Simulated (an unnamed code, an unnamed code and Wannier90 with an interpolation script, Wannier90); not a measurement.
# GaSb (F-43m): quasiparticle bands by Wannier interpolation

Wanted: quasiparticle gap and band widths of GaSb (F-43m) over the whole zone.

Main program and level: unnamed code; r2SCAN, Wannier functions and G0W0, plane waves, PAW.

The database entry behind the starting cell differs from later determinations by our own check (about 0.4 % long), so it need not match the best structure at ambient conditions.

### Step 1. Set-up

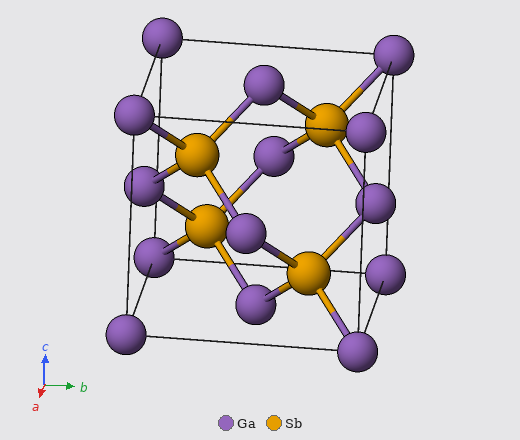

Start, viewed slightly off an axis; gallium purple, antimony orange. This picture shows the conventional cell, with its axes. Bonds to atoms that aren't drawn are left out. Some periodic images of atoms are drawn too.

Structure file:

```cif
data_structure
_symmetry_space_group_name_H-M 'F-43m'
_symmetry_Int_Tables_number 216
_cell_length_a 6.1180
_cell_length_b 6.1180
_cell_length_c 6.1180
_cell_angle_alpha 90.000
_cell_angle_beta 90.000
_cell_angle_gamma 90.000
_cell_volume 229.00
loop_
_atom_site_label
_atom_site_type_symbol
_atom_site_symmetry_multiplicity
_atom_site_Wyckoff_symbol
_atom_site_fract_x
_atom_site_fract_y
_atom_site_fract_z
_atom_site_occupancy
Ga1 Ga 4 a 0.00000 0.00000 0.00000 1
Sb1 Sb 4 c 0.25000 0.25000 0.25000 1
```

The cell and positions come from the Crystallography Open Database and are kept as given unless a step says otherwise. Spin-orbit coupling is left out unless a step names it. The default PAW set here is soft_2. Its files were made with PBE.

### Step 2. r2SCAN bands

Levels along a band path, at the cheap level, show where the edges lie and whether the meshes to come will hold them.

This step: DFT, r2SCAN, plane waves, PAW.

input.yaml reads:

```yaml
crystal:
  lattice:
    - [0.0, 3.059, 3.059]
    - [3.059, 0.0, 3.059]
    - [3.059, 3.059, 0.0]
  atoms:
    - { symbol: Ga, position: [0.0, 0.0, 0.0] }
    - { symbol: Sb, position: [0.75, 0.75, 0.75] }
kpoints:
  mp_grid: { grid: [6, 6, 6] }
  band_path:
    path:
      - [[0.0, 0.0, 0.0], [-0.5, -0.5, 0.0], [-0.375, -0.375, 0.25]]
      - [[-0.375, 0.0, 0.375], [0.0, 0.0, 0.0], [0.0, 0.0, 0.5], [-0.5, -0.25, 0.25], [-0.5, -0.5, 0.0]]
    npoints: 10
hamiltonian:
  xc: r2scan
scf:
  occupations: { method: fermi_dirac, width: 0.02 }
  n_extra_bands: 30
output:
  eigenvalues: true
  fatbands: true
  write_density: true
  write_potential: true
  elf: true
  volumetric_format: npy
```

On the command line:

```sh
$ dft run input.yaml --threads 12 --pin off --max-ram 22118MiB --backend cpu --events-out ev --progress --plain --runs-dir out
```

Numbers of over 12 decimals in the logs are rounded to 6 here.

What it wrote:

```text
scf.n_extra_bands = 30 over 14 filled bands (N_el = 28.0): the run solves 44 bands
Engine: dft, aarch64-unknown-linux-gnu
Pseudopotentials: kind: paw
Pseudopotential: Ga, paw, valence charge 13, recommended cutoff 500 eV (meta_gga), Ga.paw
Pseudopotential: Sb, paw, valence charge 15, recommended cutoff 500 eV (meta_gga), Sb.paw
Functional definition: r2SCAN
  parameter k0 = 0.174
  parameter k1 = 0.065
  parameter a1 = 4.9479
  exchange = r2scan_x(k0 = k0, k1 = k1, a1 = a1)
  correlation = r2scan_c
Crystal: 2 atoms, lattice volume = 57.249 Å³
Basis set: ecut = 500 eV, 1459 PW (Γ), exchange–correlation on 128×128×128 points (64 copies of the dense FFT grid, shifted against one another)
Bands: 44, of which v1, the nominal top of the filled ones, is band 14 counted from 1 (13 counted from 0)
Symmetry: 24 space group operations
Space group: F-43m (ITA 216), of the structure as read, at distance tolerance 3.9e-5 Å
k-points: 16 of 216 (time reversal used)
Non-local potential: Ga, projectors of the file, l = 0: 2, l = 1: 2, l = 2: 3, l = 3: 1
Non-local potential: Sb, projectors of the file, l = 0: 2, l = 1: 2, l = 2: 2, l = 3: 2
PAW form: soft (Blöchl's): semilocal exchange-correlation on the pseudo side does not see the compensation charge
PAW frozen core: Ga, regenerated for the run's functional (the file was generated under x = pbe(κ = 0.804, μ = 0.219515), c = pbe(β = 0.066725))
PAW frozen core: Sb, regenerated for the run's functional (the file was generated under x = pbe(κ = 0.804, μ = 0.219515), c = pbe(β = 0.066725))
PAW one-centre angular grid: Ga, 590 points (default); XC on 160 Gauss nodes
PAW one-centre angular grid: Sb, 590 points (default); XC on 160 Gauss nodes
Initial density: superposition of atomic densities (neutral atoms: chi_scale 0, normalization atom), corrected by the library's trained network
Initial wavefunctions: pseudopotential atomic-orbital guess
Functional: x = r2scan, c = r2scan; τ floored in thin density (d = 2e-4 eV/Å³)
SCF iter   1: F=—  HF=-10289.829540 eV  |F-HF|=—  |Δ(HF+E_count)|=         —  Δρ=7.63e-3  dr2=1.36e-2  dr2_τ=3.33e-3  ethr=1.77e-3  ⟨swp⟩=6.2  Hψ=3546  notcnv=0  defer=198
preconditioner: auto → none  [insulator: Δε(μ)=0.391 eV  Ē_g=30.343 eV  σ=0.020 eV  W_gap=1.00  n_scr=14 (ndim 8)  ℏωp=20.8 eV  f_vac=0.094  D(μ)=0.00/eV (n_scr^D=0)  ε∞_Penn≈1.5]
SCF iter   2: F=—  HF=-10289.838810 eV  |F-HF|=—  |Δ(HF+E_count)|=   9.27e-3  Δρ=2.22e-3  dr2=2.00e-3  dr2_τ=3.52e-5  ethr=4.86e-5  ⟨swp⟩=2.6  Hψ=1089  notcnv=0  defer=384
SCF iter   3: F=—  HF=-10289.838413 eV  |F-HF|=—  |Δ(HF+E_count)|=   3.97e-4  Δρ=1.72e-3  dr2=5.34e-4  dr2_τ=7.81e-6  ethr=7.13e-6  ⟨swp⟩=2.0  Hψ=560  notcnv=0  defer=384
SCF iter   4: F=—  HF=-10289.838644 eV  |F-HF|=—  |Δ(HF+E_count)|=   2.31e-4  Δρ=2.98e-4  dr2=1.71e-5  dr2_τ=5.72e-7  ethr=1.91e-6  ⟨swp⟩=2.2  Hψ=377  notcnv=0  defer=384
SCF iter   5: F=—  HF=-10289.838654 eV  |F-HF|=—  |Δ(HF+E_count)|=   9.34e-6  Δρ=2.26e-5  dr2=4.27e-7  dr2_τ=6.74e-9  ethr=6.11e-8  ⟨swp⟩=2.9  Hψ=532  notcnv=0  defer=384
SCF iter   6: F=-10289.838654 eV  HF=-10289.838654 eV  |F-HF|=8.99e-9  |Δ(HF+E_count)|=   2.10e-8  Δρ=7.87e-6  dr2=3.02e-8  dr2_τ=4.29e-10  ethr=3.57e-10  ⟨swp⟩=9.4  Hψ=4301  notcnv=0
SCF 1 converged in 6 iterations: F = -10289.838654 eV  dr2 = 3.02e-8
[...]
NSCF: frozen V_eff on 62 k-points
SCF converged after 6 iterations
Free energy (F): -10289.838654 eV
Harris-Foulkes:  -10289.838654 eV  (|F-HF|=8.99e-9)
Internal energy: -10289.838654 eV  (E = F + TS)
E sigma→0 (E₀):  -10289.838654 eV
Entropy (-TS):   -0.000000 eV (-0.000 meV/atom)
Fermi energy:    7.769128 eV
--- Per-component energies (eV) ---
  E_band       = -279.471003
  E_kinetic    = 321.618359
  E_local      = -3917.235176  (includes V_loc(G=0)·N_el)
  E_nonlocal   = 790.386550
  E_hartree    = 1805.459431
  E_xc         = -189.298194
  E_vxc        = -161.714042  (∫ρ·V_xc dr)
  E_paw        = -6606.703408  (= ΣΔE_a)
  E_vpaw       = -933.499967  (= ΣTr[D̂ρ^β])
  E_aug_tail   = -0.000045  (compensation charges beyond the density's cutoff)
  E_vtau       = 10.054212  (kinetic-family band-sum trace: ∫τ·v_τ [+ j·A + Jᵃ·Aᵃ] dr)
  E_ewald      = -2493.919138
  E_core_change = -0.147033  (= ΣΔE_core)
  E_smearing   = -0.000000  (= −TS)
  E_closure    = 0.000000  (closes the sum)
  Σ components = -10289.838654   (vs F -10289.838654, Δ=0.00e0)
--- Band table (eV; the first three rows and the last of 16) ---
  k-point 0: bands = [... 10 lower, -4.3992, 7.5255, 7.5255, 7.5255, 7.9907, 10.5156, 10.5156, 10.5156, ... 26 higher]
  k-point 1: bands = [... 10 lower, -4.1012, 4.8309, 7.1055, 7.1055, 8.8404, 11.0860, 11.0860, 11.8481, ... 26 higher]
  k-point 2: bands = [... 10 lower, -3.3057, 2.2163, 6.5343, 6.5343, 8.4139, 11.5670, 11.5670, 14.4463, ... 26 higher]
  k-point 15: bands = [... 10 lower, -1.7586, 0.5995, 4.2211, 4.4004, 10.3665, 10.6466, 14.0411, 14.1028, ... 26 higher]
```

Run time: 3.7 s. Hardware: 12 threads of Arm Neoverse V2, shared host; peak memory 0.64 GiB.

The column dr2 measures how far the density is from self-consistency, as an energy; F and HF (Harris–Foulkes) agree once it is small.

Numbers from this step:

```
filled bands         : 14
gap                  : 0.4652 eV
valence top at       : Γ
conduction bottom at : Γ
least direct gap     : 0.4652 eV
```

The gap is direct, at Γ.

Electronic bands along the path, in eV, zero at the top of the highest nominally filled band:

| point | band 11 | band 12 | band 13 | band 14 | band 15 | band 16 | band 17 | band 18 |
| --- | --- | --- | --- | --- | --- | --- | --- | --- |
| Γ | -11.92 | 0.00 | 0.00 | 0.00 | 0.47 | 2.99 | 2.99 | 2.99 |
| X | -9.32 | -7.03 | -2.69 | -2.69 | 1.13 | 1.49 | 9.31 | 9.31 |
| U | -9.39 | -6.84 | -3.74 | -2.29 | 1.65 | 4.21 | 7.11 | 7.27 |
| jump to K | -9.39 | -6.84 | -3.74 | -2.29 | 1.65 | 4.21 | 7.11 | 7.27 |
| Γ | -11.92 | 0.00 | 0.00 | 0.00 | 0.47 | 2.99 | 2.99 | 2.99 |
| L | -10.20 | -6.57 | -1.21 | -1.21 | 0.70 | 4.03 | 4.03 | 6.94 |
| W | -9.27 | -6.89 | -3.47 | -3.25 | 4.03 | 4.63 | 4.82 | 5.11 |
| X | -9.32 | -7.03 | -2.69 | -2.69 | 1.13 | 1.49 | 9.31 | 9.31 |

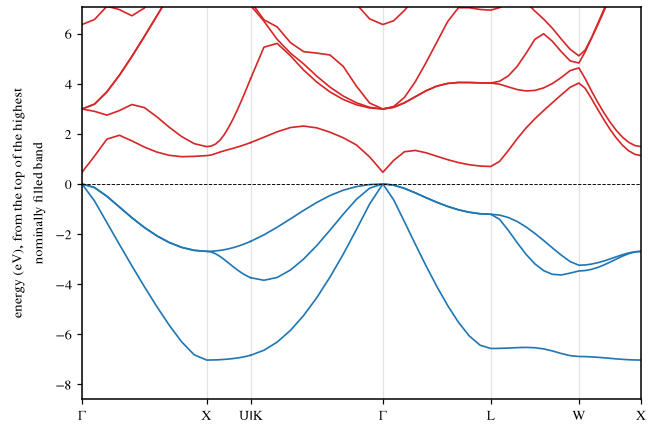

Electronic bands along the path; lines of filled and empty bands in two colours.

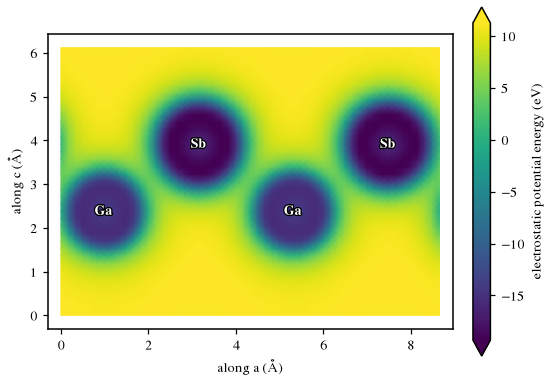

Electrostatic potential energy in the ac plane of a cell with a along [110], b along [-110] and c along [001] of the cube at fractional y = 0.000, with atoms of Ga and Sb within 0.2 Å of it. With pseudopotentials it is smooth inside the atoms' cores, unlike the true potential. The map starts off the cell's origin, so that atoms lie inside it.

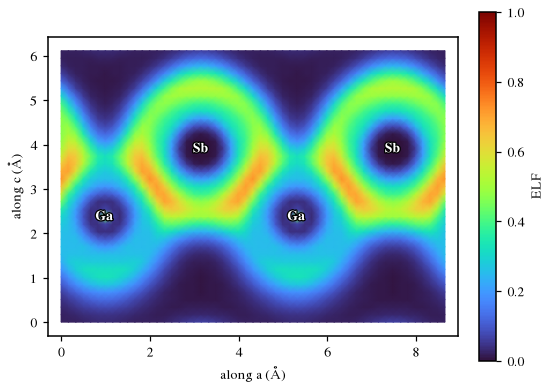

ELF in the ac plane of a cell with a along [110], b along [-110] and c along [001] of the cube at fractional y = 0.000, with atoms of Ga and Sb within 0.2 Å of it. It is the smooth field of the valence electrons, not physical close to the nuclei. The map starts off the cell's origin, so that atoms lie inside it.

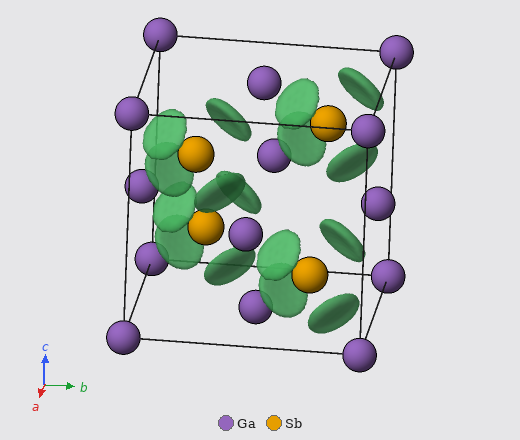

Surface of ELF = 0.64.

### Step 3. Overlaps and projections on 12×12×12

This step: overlaps and projections of r2SCAN states for Wannier90, plane waves, PAW.

input.yaml, the sections that differ from step 2:

```yaml
kpoints:
  mp_grid: { grid: [6, 6, 6] }
scf:
  occupations: { method: fixed }
  n_extra_bands: 30
output:
  wannier:
    kmesh: [12, 12, 12]
    projections:
      - { species: Ga, l: s, shell: 4 }
      - { species: Ga, l: p, shell: 4 }
      - { species: Sb, l: p, shell: 5 }
    minimise: false
    seedname: w
    disentanglement: { window: [0.35, 18.65], frozen_window: [0.35, 10.49] }
# crystal, hamiltonian: as in step 2
```

What it wrote:

```text
[...]
Crystal: 2 atoms, lattice volume = 57.249 Å³
Basis set: ecut = 500 eV, 1459 PW (Γ), exchange–correlation on 128×128×128 points (64 copies of the dense FFT grid, shifted against one another)
Bands: 44, of which v1, the nominal top of the filled ones, is band 14 counted from 1 (13 counted from 0)
Symmetry: 24 space group operations
[...]
k-points: 16 of 216 (time reversal used)
[...]
--- Band table (eV; the first three rows and the last of 16) ---
  k-point 0: bands = [... 10 lower, -4.3992, 7.5255, 7.5255, 7.5255, 7.9907, 10.5156, 10.5156, 10.5156, ... 26 higher]
  k-point 1: bands = [... 10 lower, -4.1012, 4.8308, 7.1055, 7.1055, 8.8404, 11.0859, 11.0859, 11.8480, ... 26 higher]
  k-point 2: bands = [... 10 lower, -3.3057, 2.2163, 6.5343, 6.5343, 8.4139, 11.5670, 11.5670, 14.4463, ... 26 higher]
  k-point 15: bands = [... 10 lower, -1.7586, 0.5995, 4.2211, 4.4003, 10.3665, 10.6466, 14.0411, 14.1028, ... 26 higher]
[key lines of the parts left out:]
SCF converged after 6 iterations
Free energy (F): -10289.838654 eV
Fermi energy:    7.525522 eV
```

It took 9.7 s on 12 threads; peak memory 2.4 GiB; 61 s of CPU time.

(Continued in part 2 of 3.)

[Paths, hosts, dates, memory and timing lines, banners, echoed tables and standing remarks are left out of the program output.]

[Logs are printed without paths, hosts, clocks, repeated set-up lines and the standing remarks that a program may print on its own settings, such as how far it seeks lower states.]

[Runs of the session that timed out or met a known fault of the program may be left out.]

[Hosts, paths, dates, database ids (printed as entryN), source tags and the programs' standing remarks are cut or masked in the printed files.]
